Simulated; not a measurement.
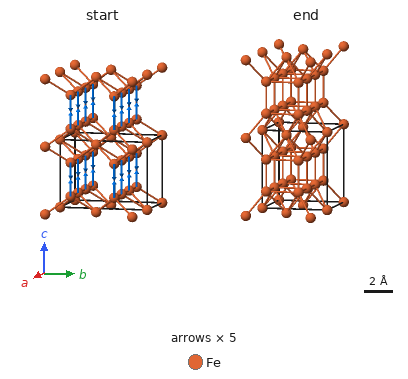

The structure of solid Fe (built on the K_65 type) (coarse preliminary run) before (left) and after (right) a relaxation, at one scale. The blue arrows give the displacements (the part carried along by the change of the cell is left out), 5 times their true length.

The picture is a ball-and-stick view of the conventional cell (2 times the calculation's cell), repeated 2 × 1 × 2 with one cell outlined, seen slightly off an axis. Lengths and directions refer to the drawn axes.

Case: K type (Cmmm, No. 65).

All numbers below come from DFT PBE, scalar-relativistic, plane waves, PAW. Settings: plane-wave cutoff 420 eV; k-point mesh 6 × 6 × 4; occupations gaussian; smearing width 0.1 eV; collinear spin; cell and atoms relaxed; force threshold 0.04 eV/Å; at most 70 steps.

What changed between the two?

Answer. The largest moves relative to the cell, 0.25 Å, are those of Fe atoms. The drawn cell changes as follows: a 4.323 → 4.799 Å (+11.0 %), b 6.453 → 4.798 Å (−25.6 %), c 4.887 → 5.629 Å (+15.2 %); the volume changes by −4.9 %. Near-neighbour distances that change, for instance: Fe–Fe 2.443 → 3.318 Å, Fe–Fe 3.226 → 2.399 Å, Fe–Fe 2.162 → 2.399 Å, Fe–Fe 2.443 → 2.311 Å. New bonds form: Fe–Fe (3.23 → 2.40 Å). Bond angles that change, for instance: Fe–Fe–Fe 115.6° → 91.3°, Fe–Fe–Fe 122.2° → 134.4°, Fe–Fe–Fe 61.9° → 59.6°. The space group (tolerance 0.01 Å) goes from Cmmm (No. 65) to P4/mmm (No. 123). After 12 accepted moves (14 points after the start) the energy has fallen by 400 meV per atom. Largest force component: 0.84 eV/Å at the start, 0.0069 eV/Å at the end. The pressure goes from 14.89 to 0.04 GPa. The SCF was repeated twice at an unchanged geometry on a basis and grid sized afresh for the cell, which shifted the energy by 15.3 meV per atom at most.

Time and hardware: the PBE cell relaxation behind this (5 atoms in its input) took 3.2 min of wall time on one thread (processor not recorded). The program was a development build.
